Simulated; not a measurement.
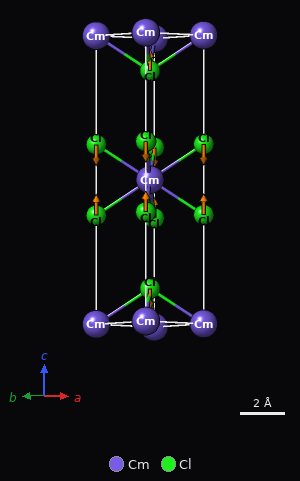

This is a relaxation of solid CmCl$_{2}$ (built on the MoSi2 type) (coarse preliminary run). The starting structure is drawn; orange arrows show the displacements (the part carried along by the change of the cell is left out), 50 times their true length.

A ball-and-stick model of the conventional cell (2 times the calculation's cell), seen from a free direction. Lengths and directions refer to the drawn axes.

Case: volume 26.919 Å^3/atom.

All numbers below come from DFT PBE+U, scalar-relativistic, plane waves, PAW.

Input file:
```yaml
crystal:
  lattice:
    - [-1.7459885584, 1.7459885584, 6.6228413585]
    - [1.7459885584, -1.7459885584, 6.6228413585]
    - [1.7459885584, 1.7459885584, -6.6228413585]
  atoms:
    - { symbol: Cm, position: [0.0, 0.0, 0.0], spin: 7.6 }
    - { symbol: Cl, position: [0.3774244973, 0.3774244973, 0.0] }
    - { symbol: Cl, position: [0.6225755027, 0.6225755027, 0.0] }
basis:
  ecutwfc: 420
  ecutrho_ratio: 4
kpoints:
  mp_grid: { grid: [8, 8, 8] }
hamiltonian:
  xc: pbe
  hubbard:
    sites:
      - { species: Cm, l: f, u_eff: 4.0, starting_ns: start.occupation_matrices }
    ns_hold: { iters: 6 }
scf:
  occupations: { method: gaussian, width: 0.05 }
  lower_state_search: "off"
output:
  forces: true
  stress: true
  eigenvalues: true
  populations: true
magnetization:
  spin_polarized: true
relax:
  f_tol: 0.01
  max_steps: 40
  cell: { stress_tol: 0.1, fix: [volume] }
```

Describe the change and its energy.

Answer. The energy falls by 0.8 meV per atom in 2 accepted moves (3 points after the start). Largest force component: 0.058 eV/Å at the start, 0.0024 eV/Å at the end. Pressure: −0.39 GPa at the start and 0.22 GPa at the end. At 1 point the geometry stayed and the basis and grid were re-selected for the new cell (energy shift of less than 0.05 meV per atom at most each time). The largest moves relative to the cell, 0.020 Å, are those of Cl2 and Cl3. Cl2 goes along +c. Cm stays in place. The drawn cell changes at constant volume: a = b 3.492 → 3.473 Å (−0.5 %), c 13.246 → 13.392 Å (+1.1 %). Among the contacts that change: Cm1–Cl2 2.955 → 2.943 Å. The space group stays I4/mmm (No. 139). The run may lie on a higher electronic state than the lowest, so the end point isn't shown to be the ground-state structure. The run took of the order of 110 core-seconds on a shared host.
